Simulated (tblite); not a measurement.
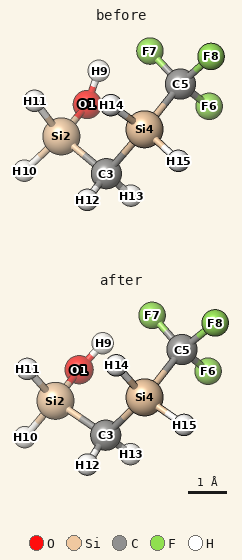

The structure of C2H7F3OSi2 before (top) and after (bottom) a relaxation, at one scale.

Style: ball-and-stick. Shown from a free direction.

Method: GFN2-xTB geometry optimisation, gas phase (tblite). 

> What changed between the two?

H9 moves most after the best rigid fit: 0.27 Å. By element the largest moves are H 0.27 Å, O 0.22 Å, Si 0.19 Å, F 0.12 Å, C 0.10 Å. Near-neighbour distances that change, for instance: Si4–C5 1.833 → 1.951 Å, Si2–C3 1.835 → 1.926 Å, O1–Si2 1.659 → 1.614 Å, Si2–H10 1.484 → 1.456 Å. Among the angles between lasting bonds that change: Si2–C3–Si4 107.4° → 117.9°, C5–Si4–H14 112.8° → 103.0°, C3–Si4–H15 106.2° → 115.4°. Among other motions, groups turn about O1–Si2 by about 30°. Over 45 geometry steps the energy falls by 0.551 eV. Cost: 0.27 s on 1 thread of Arm Neoverse V2 (shared host).
